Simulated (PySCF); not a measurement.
C$_{6}$H$_{12}$···BrFGaH

```xyz
22

C    -1.8204    0.2153    1.0753
C    -0.8770   -0.6928    0.7914
Ga   -2.7969    0.0251   -1.2470
C     0.5200   -0.4384    0.2991
C     1.4820   -1.0070    1.3527
C     0.7012   -1.2012   -1.0204
C     0.8104    1.0457    0.0816
H    -2.7519   -0.0859    1.5451
H    -1.6332    1.2817    1.0372
H    -1.9770    0.8970   -2.1832
H    -1.0941   -1.7443    0.9646
H     1.3143   -2.0721    1.4941
H     1.3430   -0.5048    2.3077
H     2.5103   -0.8604    1.0319
H     0.0341   -0.8006   -1.7881
H     1.7241   -1.1008   -1.3746
H     0.4800   -2.2589   -0.8933
H     1.8149    1.1706   -0.3154
H     0.1076    1.4773   -0.6335
H     0.7448    1.5966    1.0177
Br   -3.0680   -2.2063   -1.5928
F    -4.1943    0.8805   -0.6221
```

Geometry: GFN2-xTB.

Computed with PBE0-D3(BJ)/def2-SVPD, SCF density, gas phase in PySCF.

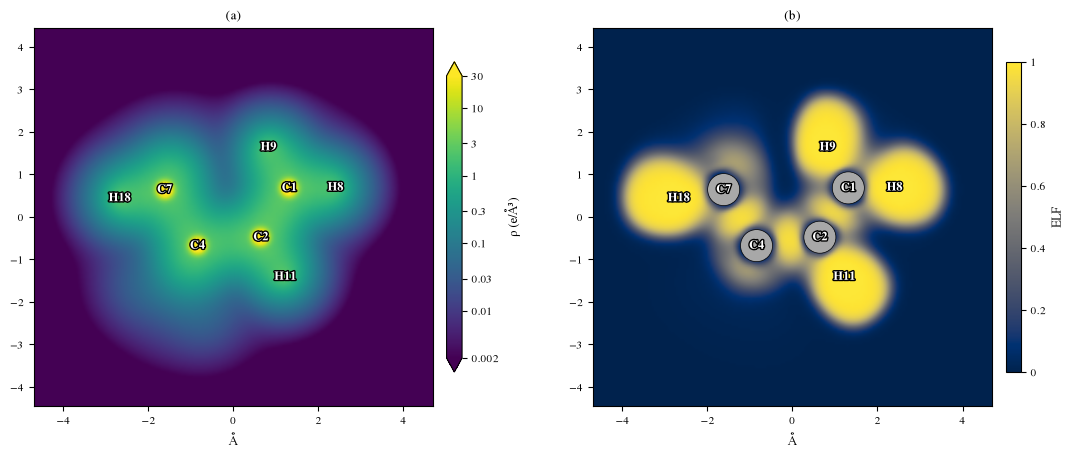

Figure 1. (a) electron density; (b) ELF on the plane of atoms C2, C4 and C7. Grey discs cover the atomic cores in the ELF map.

Interpret the plot.

Answer. The section cuts through C and H sites. C–C (1.34 Å): ρ is about 2.3 e/Å³ halfway; the ELF peaks at about 0.95 between the atoms: a multiple bond. C–H (1.08 Å): the density is about 2 e/Å³ at the midpoint; the ELF climbs to about 1 towards the hydrogen, as it does in any bond to H (an ordinary covalent bond to hydrogen). C–C (1.50 Å): ρ is about 1.7 e/Å³ halfway; the ELF peaks at about 0.95 between the atoms: a shared electron pair.

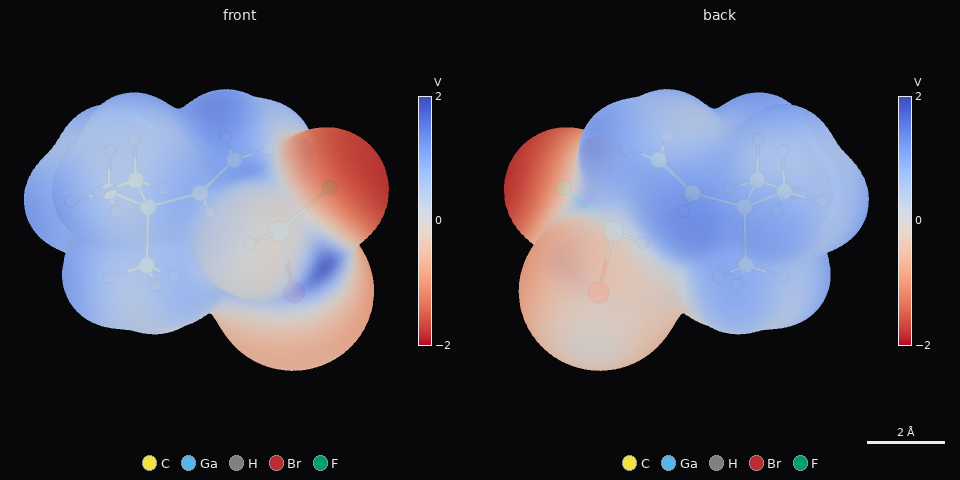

Figure 2. The electrostatic potential painted on the density surface at 0.002 e/bohr³, seen from the front and from behind; the colour scale runs from red (negative) to blue (positive).

Describe the electrostatic potential map.

Answer. The most negative region (about −1.8 V) lies over F22, the most positive (about +1.5 V) over Ga3.

How polar is the complex by this calculation?

Answer. Its dipole moment is 5.38 D.

The PySCF run behind this (22 atoms in its input) needed 3.2 min of wall time on one thread of Arm Neoverse V1, with a peak memory of 1.1 GiB. The host was shared with other jobs, which can slow a run.
